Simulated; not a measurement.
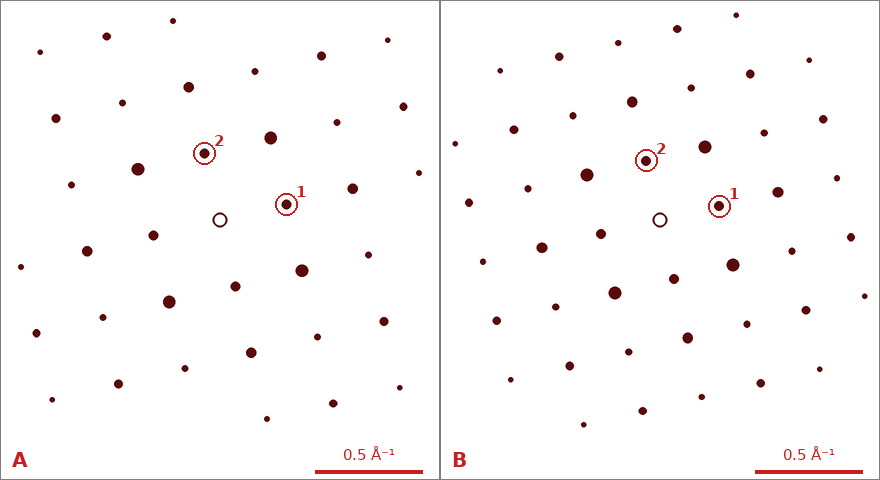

Kinematic electron diffraction patterns (200 kV, B = 0.5 Å², same scale) along [001] of the run's own cell, for the start and the end of one relaxation of CsAs2 with DFT, PAW plane waves, lda. k mesh 8×8×4. The start is a generated model structure, and the relaxation ends in the nearest stationary point of its symmetry, not necessarily the ground state. Spot 1 is -1 1 0 and spot 2 is -1 -1 0 in both.

Start structure:

```yaml
crystal:
  lattice:
    - [4.43778, 0.00000, 0.00000]
    - [0.00000, 4.43778, 0.00000]
    - [0.00000, 0.00000, 9.08916]
  atoms:
    - { symbol: As, position: [0.00000, 0.50000, 0.33000] }
    - { symbol: As, position: [0.50000, 0.00000, 0.67000] }
    - { symbol: As, position: [0.00000, 0.00000, 0.00000] }
    - { symbol: As, position: [0.50000, 0.50000, 0.00000] }
    - { symbol: Cs, position: [0.00000, 0.50000, 0.73500] }
    - { symbol: Cs, position: [0.50000, 0.00000, 0.26500] }
```

Which pattern belongs to the start structure, and which to the relaxed one?

A is the start: its cell gives d(1) = 3.138 Å, d(2) = 3.138 Å and an angle of 90.0°. B is the relaxed structure, with d(1) = 3.528 Å (+12.4 %), d(2) = 3.528 Å (+12.4 %) and 90.0°.

Summarise the relaxation behind the change.

The volume changed by +1.2 % to 30.20 Å³ an atom; with the mean shift removed, the atoms moved by up to 1.52 Å relative to the cell; the space group stayed P4/nmm (No. 129); the free energy fell by 1100 meV an atom. Relaxed cell: a = 4.989 Å, b = 4.989 Å, c = 7.281 Å, α = 90.00°, β = 90.00°, γ = 90.00°.

Run time: the run behind this (6 atoms in its input) took 3.9 min of wall time on 2 threads of Intel Xeon Platinum 8375C (Ice Lake). The command was `dft run input.yaml --threads 2 --pin off --max-ram 3584MiB --backend cpu --events-out ev --progress --plain --runs-dir out`. The host was shared, so the time is rough. The program was a development build.
